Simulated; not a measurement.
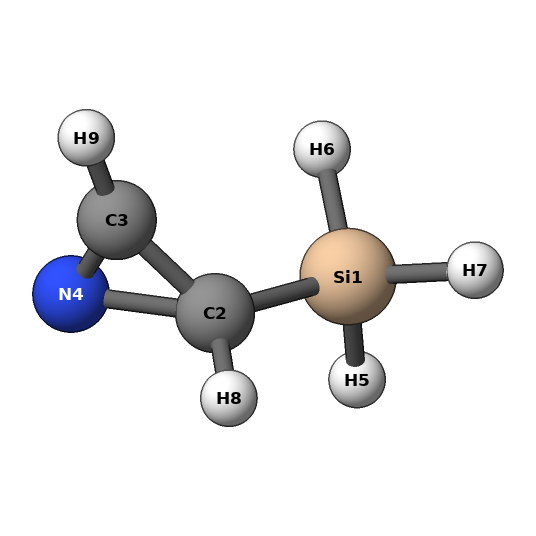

The questions are on Mulliken charges. The computed structure is the end point of a PBE-D4/def2-SVP optimisation. No frequency run is at hand to confirm it as a minimum. Properties computed with RKS PBE-D4/def2-SVP.

List the Mulliken charges.

| atom | value (e) |
| --- | --- |
| Si1 | 0.34 |
| C2 | −0.21 |
| C3 | 0.04 |
| N4 | −0.13 |
| H5 | −0.05 |
| H6 | −0.06 |
| H7 | −0.06 |
| H8 | 0.07 |
| H9 | 0.05 |

Mulliken values depend strongly on the basis set and can even reverse the polarity of a bond.

Cost: the run behind this (9 atoms in its input) took 16 s (wall time) on 2 threads of Arm Neoverse V2. The host was shared, and the program was a development build.
